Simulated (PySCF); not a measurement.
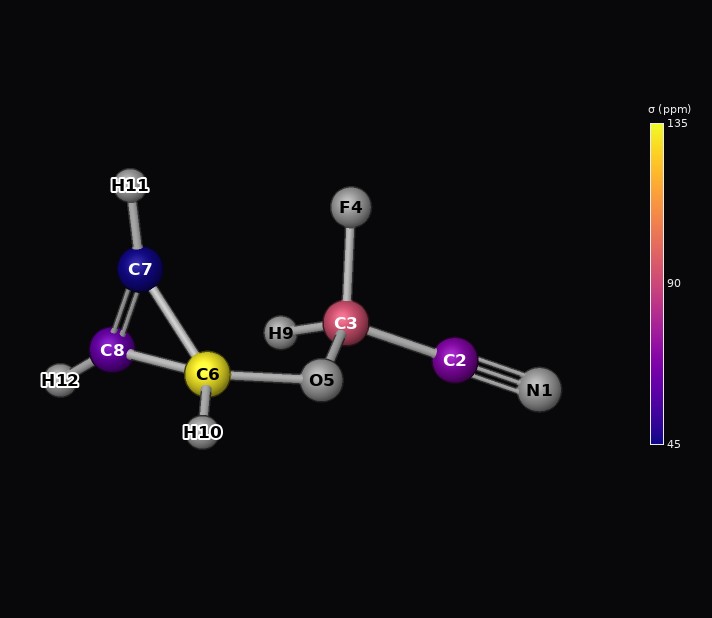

Atoms are coloured by their isotropic NMR shieldings (C only, the others grey). Geometry: an end point of a reaction path computed with GFN2-xTB. Level of theory: GIAO PBE0/pcSseg-1 NMR shielding, non-relativistic, gas phase (PySCF 2.14.0).

**Which C atom is the most shielded (lowest chemical shift)?**

C6 (131.6 ppm).

**Which C atom is the least shielded (highest chemical shift)?**

C7 (45.5 ppm).

**How wide is the range of C shifts?**

86.1 ppm.

List the isotropic NMR shieldings of the C atoms.

```json
{"atom": "C2", "σ (ppm)": "69.0"}
{"atom": "C3", "σ (ppm)": "92.8"}
{"atom": "C6", "σ (ppm)": "131.6"}
{"atom": "C7", "σ (ppm)": "45.5"}
{"atom": "C8", "σ (ppm)": "62.5"}
```

The PBE0/pcSseg-1 NMR shielding run behind this (12 atoms in its input) took 15 s of wall time on one thread of Arm Neoverse V1, with a peak memory of 0.8 GiB. The host was shared, so the time is rough.
